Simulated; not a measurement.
# 3-layer 1T-SnSSe (AA) in a perpendicular field

Aim: how the 3-layer 1T-SnSSe (AA) screens a field along its normal, and what the field does to its bands. A positive field points along +c.

Calculated with an electronic-structure code; plane-wave DFT, PBE-D3(BJ), built-in PAW.

## Step 1: Set-up

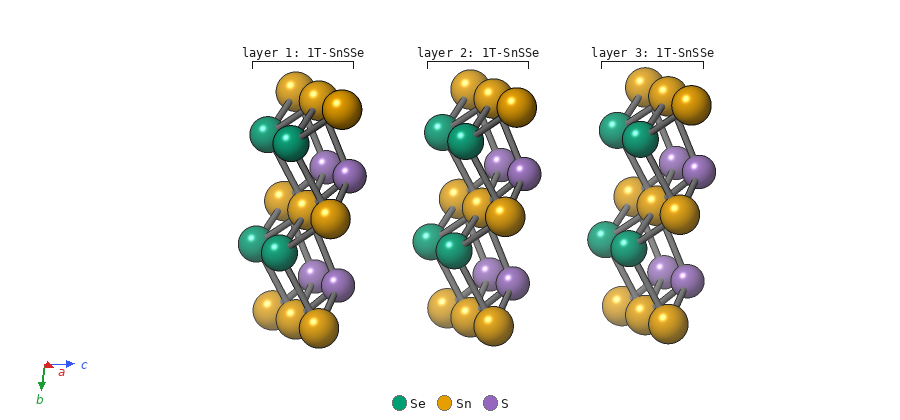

The starting structure, seen from the side, with the c axis across the page (selenium teal, tin orange, sulfur purple). 2×2×1 cells are drawn. Some periodic images of atoms are drawn too.

The cell holds 9 atoms: 3 Se, 3 Sn and 3 S. Cell: a = 3.785 Å, b = 3.785 Å, c = 55.444 Å, α = 90.0°, β = 90.0°, γ = 120.0°. Regions: layer 1: 1T-SnSSe, 3 atoms (1 Se, 1 Sn and 1 S); layer 2: 1T-SnSSe, 3 atoms (1 Se, 1 Sn and 1 S); layer 3: 1T-SnSSe, 3 atoms (1 Se, 1 Sn and 1 S). Vacuum lies along c.

## Step 2: Relaxing the slab

The starting cell is a guess, so the in-plane lattice and the atoms are relaxed first, with the slab cut off from its images along the normal.

The input, input.yaml:

```yaml
crystal:
  lattice:
    - [3.785, 0.0, 0.0]
    - [-1.8925, 3.2779061533, 0.0]
    - [0.0, 0.0, 55.4436130596]
  atoms:
    - { symbol: Se, position: [0.6666666667, 0.3333333333, 0.3895850001] }
    - { symbol: Sn, position: [0.0, 0.0, 0.4103889082] }
    - { symbol: S, position: [0.3333333333, 0.6666666667, 0.4265211034] }
    - { symbol: Se, position: [0.6666666667, 0.3333333333, 0.4815319484] }
    - { symbol: Sn, position: [0.0, 0.0, 0.5023358564] }
    - { symbol: S, position: [0.3333333333, 0.6666666667, 0.5184680516] }
    - { symbol: Se, position: [0.6666666667, 0.3333333333, 0.5734788966] }
    - { symbol: Sn, position: [0.0, 0.0, 0.5942828047] }
    - { symbol: S, position: [0.3333333333, 0.6666666667, 0.6104149999] }
  periodic: [true, true, false]
kpoints:
  mp_grid: { grid: [12, 12, 1] }
hamiltonian:
  xc: pbe
  dispersion: d3bj
scf:
  occupations: { method: fermi_dirac, width: 0.05 }
  convergence: { dr2_threshold: 1.0e-09 }
relax:
  f_tol: 0.004
  max_steps: 90
  cell: {}
output:
  write_potential: true
  write_density: true
  volumetric_format: npy
```

Started as:

```
$ dft run input.yaml --threads 4 --pin off --max-ram 8192MiB --backend cpu --events-out ev --progress --plain --runs-dir out
```

Numbers of over 12 decimals in the logs are rounded to 6 here.

The program printed:

```text
Warning: relax.cell: scf.convergence.dr2_threshold = 1e-9 eV is looser than the 1.81899642724e-10 eV advised for a relaxation that steers and ends on the stress (1e-10 eV for each atom of the cell: 9, times the square of relax.cell.stress_2d_tol = 0.05 N/m over 22.2 Å (the atoms' height at the walk's start and 5 Å past either face), 2.248e-2 GPa, over a crystal's default 0.05). What an SCF threshold leaves in a stress goes as its square root, and in the free energy as the threshold itself, and one threshold admits the most on a small cell: [figures from the program's tests cut] Set scf.convergence.dr2_threshold to 1.81899642724e-10 eV or tighter. [rest of the remark cut]
Engine: dft, x86_64-unknown-linux-gnu
Pseudopotentials: kind: paw
Pseudopotential: Se, paw, valence charge 16, recommended cutoff 420 eV (normal), Se.paw
Pseudopotential: Sn, paw, valence charge 14, recommended cutoff 420 eV (normal), Sn.paw
Pseudopotential: S, paw, valence charge 6, recommended cutoff 420 eV (normal), S.paw
Functional definition: PBE
  parameter kappa = 0.804
  parameter beta = 0.066725
  exchange = pbe_x(kappa = kappa, mu = beta*pi^2/3)
  correlation = pbe_c(beta = beta)
Crystal: 9 atoms, lattice volume = 687.882 Å³
Basis set: ecut = 420 eV, 13481 PW (Γ), exchange–correlation on 54×54×750 points (8 copies of the dense FFT grid, shifted against one another)
Bands: 65, of which v1, the nominal top of the filled ones, is band 54 counted from 1 (53 counted from 0)
Symmetry: 6 space group operations
Space group: P3m1 (ITA 156), of the structure as read, at distance tolerance 8.8e-5 Å
k-points: 19 of 144 (time reversal used)
Non-local potential: Se, projectors of the file, l = 0: 2, l = 1: 2, l = 2: 3, l = 3: 1
Non-local potential: Sn, projectors of the file, l = 0: 2, l = 1: 2, l = 2: 2, l = 3: 2
Non-local potential: S, projectors of the file, l = 0: 2, l = 1: 2, l = 2: 2
PAW form: soft (Blöchl's): semilocal exchange-correlation on the pseudo side does not see the compensation charge
PAW one-centre angular grid: Se, 590 points (default); XC on 64 Gauss nodes
PAW one-centre angular grid: Sn, 590 points (default); XC on 64 Gauss nodes
PAW one-centre angular grid: S, 110 points (default); XC on 64 Gauss nodes
Initial density: superposition of atomic densities (neutral atoms: chi_scale 0, normalization atom), corrected by the library's trained network
Initial wavefunctions: pseudopotential atomic-orbital guess
Functional: x = pbe(κ = 0.804, μ = 0.219515), c = pbe(β = 0.066725)
SCF iter   1: F=—  HF=-37184.026524 eV  |F-HF|=—  |Δ(HF+E_count)|=         —  Δρ=2.46e-3  dr2=8.05e-2  ethr=1.77e-3  ⟨swp⟩=15.4  Hψ=8272  notcnv=0  defer=15
preconditioner: auto → Resta (q_TF=auto, 2.004 Å⁻¹)  ε∞=1.6  [insulator: Δε(μ)=0.794 eV  Ē_g=16.575 eV  σ=0.050 eV  W_gap=1.00  n_scr=100 (ndim 8)  ℏωp=12.5 eV  f_vac=0.715  D(μ)=0.00/eV (n_scr^D=0)  ε∞_Penn≈1.6  vacuum switching on, ρ_ref=2.0e-2 e/Å³]
SCF iter   2: F=—  HF=-37184.005832 eV  |F-HF|=—  |Δ(HF+E_count)|=   2.07e-2  Δρ=9.61e-4  dr2=2.97e-2  ethr=7.46e-5  ⟨swp⟩=3.9  Hψ=2762  notcnv=0  defer=90
SCF iter   3: F=—  HF=-37184.004356 eV  |F-HF|=—  |Δ(HF+E_count)|=   1.48e-3  Δρ=5.72e-4  dr2=1.70e-2  ethr=2.75e-5  ⟨swp⟩=3.3  Hψ=2408  notcnv=0  defer=90
SCF iter   4: F=—  HF=-37184.002610 eV  |F-HF|=—  |Δ(HF+E_count)|=   1.75e-3  Δρ=2.86e-4  dr2=1.62e-3  ethr=1.57e-5  ⟨swp⟩=2.5  Hψ=1717  notcnv=0  defer=90
SCF iter   5: F=—  HF=-37184.002901 eV  |F-HF|=—  |Δ(HF+E_count)|=   2.91e-4  Δρ=1.28e-4  dr2=9.01e-4  ethr=1.50e-6  ⟨swp⟩=3.1  Hψ=2270  notcnv=0  defer=88
SCF iter   6: F=—  HF=-37184.002849 eV  |F-HF|=—  |Δ(HF+E_count)|=   5.28e-5  Δρ=4.85e-5  dr2=1.34e-5  ethr=8.34e-7  ⟨swp⟩=2.7  Hψ=1489  notcnv=0  defer=88
SCF iter   7: F=—  HF=-37184.002780 eV  |F-HF|=—  |Δ(HF+E_count)|=   6.83e-5  Δρ=2.22e-5  dr2=3.75e-6  ethr=1.24e-8  ⟨swp⟩=3.5  Hψ=2830  notcnv=0  defer=82
SCF iter   8: F=—  HF=-37184.002749 eV  |F-HF|=—  |Δ(HF+E_count)|=   3.12e-5  Δρ=9.58e-6  dr2=4.90e-6  ethr=3.47e-9  ⟨swp⟩=3.0  Hψ=2432  notcnv=0  defer=82
SCF iter   9: F=—  HF=-37184.002748 eV  |F-HF|=—  |Δ(HF+E_count)|=   6.66e-7  Δρ=3.92e-6  dr2=2.35e-7  ethr=3.47e-9  ⟨swp⟩=3.1  Hψ=1831  notcnv=0  defer=82
SCF iter  10: F=—  HF=-37184.002748 eV  |F-HF|=—  |Δ(HF+E_count)|=   4.56e-9  Δρ=1.82e-6  dr2=1.85e-8  ethr=2.18e-10  ⟨swp⟩=3.3  Hψ=2671  notcnv=0  defer=82
SCF iter  11: F=—  HF=-37184.002748 eV  |F-HF|=—  |Δ(HF+E_count)|=   3.42e-8  Δρ=5.21e-7  dr2=1.60e-9  ethr=1.71e-11  ⟨swp⟩=2.9  Hψ=2432  notcnv=0  defer=82
SCF iter  12: F=-37184.002748 eV  HF=-37184.002748 eV  |F-HF|=1.24e-10  |Δ(HF+E_count)|=   8.55e-9  Δρ=1.52e-7  dr2=1.96e-10  ethr=1.00e-12  ⟨swp⟩=12.8  Hψ=9716  notcnv=0
SCF 1 converged in 12 iterations: F = -37184.002748 eV  dr2 = 1.96e-10
  greatest PAW one-centre occupation: 1.000 electrons in one spin orbital (limit 2), on the Se atom at site 3 (counted from 0), in its partial waves of l = 2
relax step   1: F+E_penalty+E_count = -37184.00274850 eV  Δ(F+E_penalty+E_count) = +0.000e0 eV  max|allowed force component| = 5.151e0 eV/Å  Δτ_max = 0.0000 Å  P = +54.638 N/m  Ω = 687.882 Å³  fix = [c, alpha, beta]  reactions: c +0.000 N/m  (12 SCF iters, accepted)
Crystal: 9 atoms, lattice volume = 712.430 Å³
Basis set: ecut = 420 eV, 13961 PW (Γ), exchange–correlation on 54×54×750 points (8 copies of the dense FFT grid, shifted against one another)
Initial density: handed on by an earlier stage of this run
Initial wavefunctions: those handed on with the density
iter 1 solved again at ethr=3.26e-4 eV; its pass at ethr=3.10e-3 eV (dr2=3.52e-1 eV) is discarded
SCF iter   1: F=—  HF=-37189.360085 eV  |F-HF|=—  |Δ(HF+E_count)|=         —  Δρ=6.04e-3  dr2=3.48e-1  ethr=3.26e-4  ⟨swp⟩=5.3  Hψ=7704  notcnv=0  defer=3
preconditioner: auto → Resta (q_TF=auto, 1.992 Å⁻¹)  ε∞=1.6  [insulator: Δε(μ)=0.526 eV  Ē_g=16.041 eV  σ=0.050 eV  W_gap=0.98  n_scr=100 (ndim 8)  ℏωp=12.3 eV  f_vac=0.710  D(μ)=0.01/eV (n_scr^D=0)  ε∞_Penn≈1.6  vacuum switching on, ρ_ref=1.9e-2 e/Å³]
SCF iter   2: F=—  HF=-37189.279977 eV  |F-HF|=—  |Δ(HF+E_count)|=   8.01e-2  Δρ=2.86e-3  dr2=6.82e-2  ethr=3.23e-4  ⟨swp⟩=6.5  Hψ=2613  notcnv=0  defer=6
SCF iter   3: F=—  HF=-37189.290887 eV  |F-HF|=—  |Δ(HF+E_count)|=   1.09e-2  Δρ=1.69e-3  dr2=1.89e-1  ethr=6.32e-5  ⟨swp⟩=5.5  Hψ=3205  notcnv=0  defer=77  recentre
SCF iter   4: F=—  HF=-37189.273139 eV  |F-HF|=—  |Δ(HF+E_count)|=   1.77e-2  Δρ=1.07e-3  dr2=1.63e-2  ethr=6.32e-5  ⟨swp⟩=4.6  Hψ=2411  notcnv=0  defer=83
[...]
relax step   6: F+E_penalty+E_count = -37191.77903343 eV  Δ(F+E_penalty+E_count) = -7.924e-2 eV  max|allowed force component| = 1.142e-1 eV/Å  Δτ_max = 0.2000 Å  P = +1.185 N/m  Ω = 679.310 Å³  energy of the carried Pulay correction = +1.229e-3 eV  fix = [c, alpha, beta]  reactions: c +0.000 N/m  (15 SCF iters, accepted)
relax step   7: F+E_penalty+E_count = -37191.82559280 eV  Δ(F+E_penalty+E_count) = -4.656e-2 eV  max|allowed force component| = 8.782e-2 eV/Å  Δτ_max = 0.1920 Å  P = +0.897 N/m  Ω = 675.367 Å³  energy of the carried Pulay correction = +1.800e-3 eV  fix = [c, alpha, beta]  reactions: c +0.000 N/m  (16 SCF iters, accepted)
relax step   8: F+E_penalty+E_count = -37191.83876322 eV  Δ(F+E_penalty+E_count) = -1.317e-2 eV  max|allowed force component| = 5.704e-2 eV/Å  Δτ_max = 0.1341 Å  P = +0.377 N/m  Ω = 675.082 Å³  energy of the carried Pulay correction = +1.841e-3 eV  fix = [c, alpha, beta]  reactions: c +0.000 N/m  (13 SCF iters, accepted)
relax step   9: F+E_penalty+E_count = -37191.84000522 eV  Δ(F+E_penalty+E_count) = -1.242e-3 eV  max|allowed force component| = 1.815e-2 eV/Å  Δτ_max = 0.0579 Å  P = +0.067 N/m  Ω = 675.859 Å³  energy of the carried Pulay correction = +1.729e-3 eV  fix = [c, alpha, beta]  reactions: c +0.000 N/m  (11 SCF iters, accepted)
relax step  10: F+E_penalty+E_count = -37191.83999495 eV  Δ(F+E_penalty+E_count) = +1.027e-5 eV  max|allowed force component| = 4.975e-2 eV/Å  Δτ_max = 0.0233 Å  P = -0.067 N/m  Ω = 676.120 Å³  energy of the carried Pulay correction = +1.691e-3 eV  fix = [c, alpha, beta]  reactions: c -0.000 N/m  (10 SCF iters, accepted)
relax step  11: F+E_penalty+E_count = -37191.84022805 eV  Δ(F+E_penalty+E_count) = -2.331e-4 eV  max|allowed force component| = 8.415e-4 eV/Å  Δτ_max = 0.0060 Å  P = -0.000 N/m  Ω = 676.050 Å³  energy of the carried Pulay correction = +1.701e-3 eV  fix = [c, alpha, beta]  reactions: c -0.000 N/m  (10 SCF iters, accepted)
relax step  12: F+E_penalty+E_count = -37191.83935676 eV  Δ(F+E_penalty+E_count) = +8.713e-4 eV  max|allowed force component| = 1.025e-3 eV/Å  Δτ_max = 0.0000 Å  P = -0.063 N/m  Ω = 676.050 Å³  fix = [c, alpha, beta]  reactions: c -0.000 N/m  stress off target by 6.28e-2 N/m on what of the cell is left free  SCF on the basis re-selected at this cell (its energy is not comparable with the rows above)  (7 SCF iters)
relax step  13: F+E_penalty+E_count = -37191.83939737 eV  Δ(F+E_penalty+E_count) = -4.061e-5 eV  max|allowed force component| = 2.134e-4 eV/Å  Δτ_max = 0.0018 Å  P = -0.003 N/m  Ω = 675.712 Å³  energy of the carried Pulay correction = +2.600e-5 eV  fix = [c, alpha, beta]  reactions: c -0.000 N/m  (8 SCF iters, accepted)
iter 1 solved again at ethr=1.52e-7 eV; its pass at ethr=3.10e-3 eV (dr2=1.64e-4 eV) is discarded
SCF iter   1: F=—  HF=-37191.839400 eV  |F-HF|=—  |Δ(HF+E_count)|=         —  Δρ=5.54e-7  dr2=1.54e-9  ethr=1.52e-7  ⟨swp⟩=7.0  Hψ=12830  notcnv=0
eigensolver tolerance schedule: the retry pair's looser diagonalisation over-reported the residual by 106183.89 of it (diagonalisation noise at an unbounded share of the residual, at the tolerance the schedule requests for it); recorded, not acted on — ethr = c·dr2/N_el stays at c = 1.0e-1
SCF iter   2: F=—  HF=-37191.839376 eV  |F-HF|=—  |Δ(HF+E_count)|=   2.40e-5  Δρ=4.02e-7  dr2=6.62e-9  ethr=1.43e-12  ⟨swp⟩=6.7  Hψ=5261  notcnv=0
SCF iter   3: F=—  HF=-37191.839376 eV  |F-HF|=—  |Δ(HF+E_count)|=  7.79e-10  Δρ=2.78e-7  dr2=1.33e-9  ethr=1.43e-12  ⟨swp⟩=2.4  Hψ=1529  notcnv=0
SCF iter   4: F=-37191.839376 eV  HF=-37191.839376 eV  |F-HF|=6.04e-10  |Δ(HF+E_count)|=  1.31e-10  Δρ=1.71e-7  dr2=1.35e-10  ethr=1.00e-12  ⟨swp⟩=16.3  Hψ=10061  notcnv=0
SCF 14 converged in 4 iterations: F = -37191.839376 eV  dr2 = 1.35e-10
relax step  14: F+E_penalty+E_count = -37191.83937572 eV  Δ(F+E_penalty+E_count) = +2.164e-5 eV  max|allowed force component| = 2.156e-4 eV/Å  Δτ_max = 0.0000 Å  P = -0.003 N/m  Ω = 675.712 Å³  fix = [c, alpha, beta]  reactions: c -0.000 N/m  stress off target by 2.60e-3 N/m on what of the cell is left free  SCF on the basis re-selected at this cell (its energy is not comparable with the rows above)  (4 SCF iters)
basis re-selected at this cell: Δ(F+E_penalty+E_count) = +2.164e-5 eV, ΔP = +0.000 N/m vs the last step (what re-selecting the basis moved, of the pressure what is left beyond the Pulay correction that the steps carried, after the strain that the cell walked since its last selection, with what the two solves' SCF thresholds leave and, on support functions, any second-order correction that the steps lacked; it is no m [...]
SCF converged after 4 iterations
Free energy (F): -37191.839376 eV
Harris-Foulkes:  -37191.839376 eV  (|F-HF|=6.04e-10)
Internal energy: -37191.839256 eV  (E = F + TS)
E sigma→0 (E₀):  -37191.839316 eV
Entropy (-TS):   -0.000120 eV (-0.013 meV/atom)
Fermi energy:    -5.679506 eV
--- Per-component energies (eV) ---
  E_band       = -2942.608562
  E_kinetic    = 1236.676011
  E_local      = -714545.203108  (includes V_loc(G=0)·N_el)
  E_nonlocal   = -1793.467972
  E_hartree    = 356723.778530
  E_xc         = -1746.277453
  E_vxc        = -839.352539  (∫ρ·V_xc dr)
  E_paw        = -19959.866632  (= ΣΔE_a)
  E_vpaw       = -448.815773  (= ΣTr[D̂ρ^β])
  E_aug_tail   = -0.001801  (compensation charges beyond the density's cutoff)
  E_ewald      = 342895.314031
  E_disp       = -2.790862  (pairwise vdW)
  E_smearing   = -0.000120  (= −TS)
  E_closure    = 0.000000  (closes the sum)
  Σ components = -37191.839376   (vs F -37191.839376, Δ=0.00e0)
--- Forces (eV/Å), atoms counted from 1 ---
  atom   1  Se     0.00000000    -0.00000000    -0.00021545
  atom   2  Sn     0.00000000     0.00000000    -0.00006768
  atom   3  S      0.00000000     0.00000000    -0.00016953
  atom   4  Se     0.00000000    -0.00000000     0.00006835
  atom   5  Sn     0.00000000    -0.00000000     0.00009412
  atom   6  S      0.00000000     0.00000000     0.00016938
  atom   7  Se    -0.00000000    -0.00000000     0.00005660
  atom   8  Sn     0.00000000    -0.00000000    -0.00012804
  atom   9  S      0.00000000     0.00000000     0.00019382
  max |Σ_I F_I| component: 1.55e-6 eV/Å
--- 2D stress c σ (N/m, compression-positive) ---
       -0.002604       0.000000      -0.000000
        0.000000      -0.002604       0.000000
       -0.000000       0.000000      -0.000000
  P = ½ c Tr σ = -0.0026 N/m
--- Band table (eV; the first three rows and the last of 19) ---
  k-point 0: bands = [... 50 lower, -6.2296, -6.2296, -6.0240, -6.0240, -4.8205, -4.2301, -3.7118, -3.0644, ... 7 higher]
  k-point 1: bands = [... 50 lower, -6.3917, -6.3005, -6.2405, -6.0279, -4.3729, -3.9741, -3.6387, -2.6383, ... 7 higher]
  k-point 2: bands = [... 50 lower, -6.4808, -6.3513, -6.3021, -6.0754, -4.1092, -3.8638, -3.5964, -2.3042, ... 7 higher]
  k-point 18: bands = [... 50 lower, -7.2200, -7.0769, -6.7094, -6.5912, -4.7041, -4.2228, -3.7360, -1.3033, ... 7 higher]
  the weakly bound empty levels are not read free of the cell's end (no_gap_told)
--- Relaxed structure (12 steps of the walk, 12 accepted, 2 SCFs on fresh bases) ---
  F+E_penalty+E_count = -37191.83937572 eV   max|allowed force component| = 2.156e-4 eV/Å   (the final SCF, on the basis selected at the relaxed cell)
  cell:  # Å, volume = 675.7122 Å³
    - [3.751369, 0, 0]
    - [-1.875685, 3.248781, 0]
    - [0, 0, 55.4436130596]
  atoms:
    - { symbol: Se, position: [0.666667, 0.333333, 0.365915] }
    - { symbol: Sn, position: [-2.8736250877448096e-17, 0, 0.395086] }
    - { symbol: S, position: [0.333333, 0.666667, 0.421435] }
    - { symbol: Se, position: [0.666667, 0.333333, 0.472597] }
    - { symbol: Sn, position: [-1.1768961467952978e-18, 0, 0.501709] }
    - { symbol: S, position: [0.333333, 0.666667, 0.528044] }
    - { symbol: Se, position: [0.666667, 0.333333, 0.579195] }
    - { symbol: Sn, position: [2.639729988830683e-17, 0, 0.608340] }
    - { symbol: S, position: [0.333333, 0.666667, 0.634686] }
```

Run time: 12 min. Hardware: 4 threads of Intel Xeon at 2.50GHz (Skylake/Cascade Lake), shared host; peak memory 1.7 GiB; 45 min of CPU time.

Step by step:

```tsv
step	energy less that of the first step (eV)	largest force component (eV/Å)	volume (Å³)
1	0.0000	5.1513	687.88
2	-5.2699	3.0339	712.43
3	-7.1912	1.2904	708.28
4	-7.5690	0.2173	699.07
5	-7.6970	0.1302	693.96
6	-7.7763	0.1142	679.31
7	-7.8228	0.0878	675.37
8	-7.8360	0.0570	675.08
9	-7.8373	0.0182	675.86
10	-7.8372	0.0498	676.12
11	-7.8375	0.0008	676.05
12*	-7.8366	0.0010	676.05
13	-7.8366	0.0002	675.71
14*	-7.8366	0.0002	675.71
```

Relaxation steps marked * repeat the geometry before them on a plane-wave basis chosen anew for their cell, so energy and pressure can jump there.

The run keeps the 6 symmetry operations that it works with, so distortions that break them were not tested.

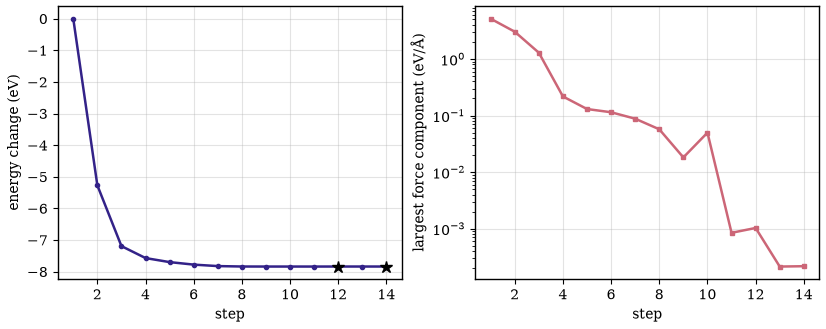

Energy and largest force along the relaxation. Stars mark steps on a basis chosen anew.

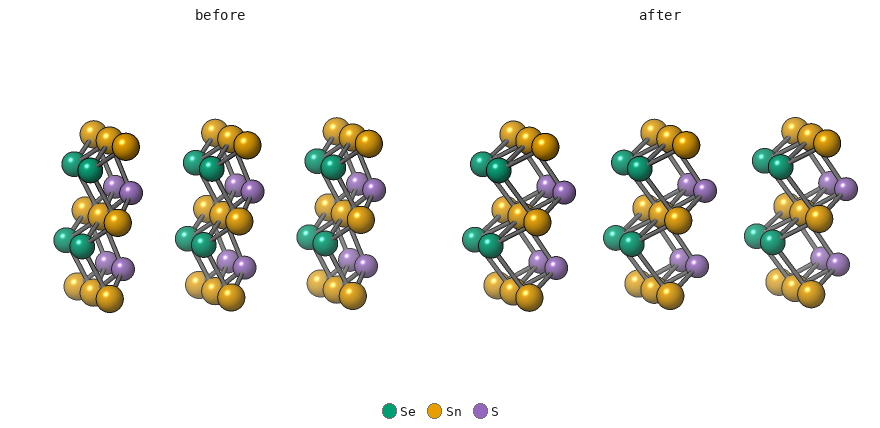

The structure before and after the relaxation, drawn at the same scale.

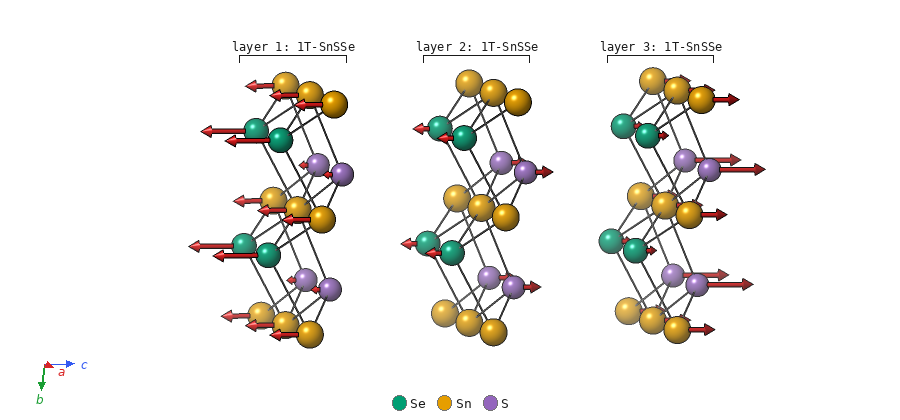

Displacements in the relaxation, scaled, measured against the changing cell; the longest in the cell stands for 1.35 Å. 2×2×1 cells are drawn. Some periodic images of atoms are drawn too.

```tsv
cell as run	before	after	change
a (Å)	3.785	3.751	-0.9 %
b (Å)	3.785	3.751	-0.9 %
```

The atoms that moved most (Å, along periodic axes as changes of fractional coordinates times the final cell, across vacuum about the mean position):

```tsv
atom	dx	dy	dz	length
S9	0.000	0.000	1.346	1.346
Se1	0.000	0.000	-1.312	1.312
Sn2	0.000	0.000	-0.848	0.848
Sn8	0.000	0.000	0.779	0.779
S6	0.000	0.000	0.531	0.531
Se4	0.000	0.000	-0.495	0.495
Se7	0.000	0.000	0.317	0.317
S3	0.000	0.000	-0.282	0.282
```

This step gave:

* energy at zero smearing: -37191.8393 eV

The lattice constant a goes from 3.785 to 3.751 Å.

[end of part 1 of 3]

[Logs are printed without paths, hosts, clocks, repeated set-up lines and the standing remarks that a program may print on its own settings, such as how far it seeks lower states.]

[Hosts, paths, dates, database ids (printed as entryN), source tags and the programs' standing remarks are cut or masked in the printed files.]

[Maps of the electrostatic potential energy from the program leave out the sawtooth potential of an applied field or a dipole correction, so their vacuum need not be flat; planar profiles and work functions include it.]
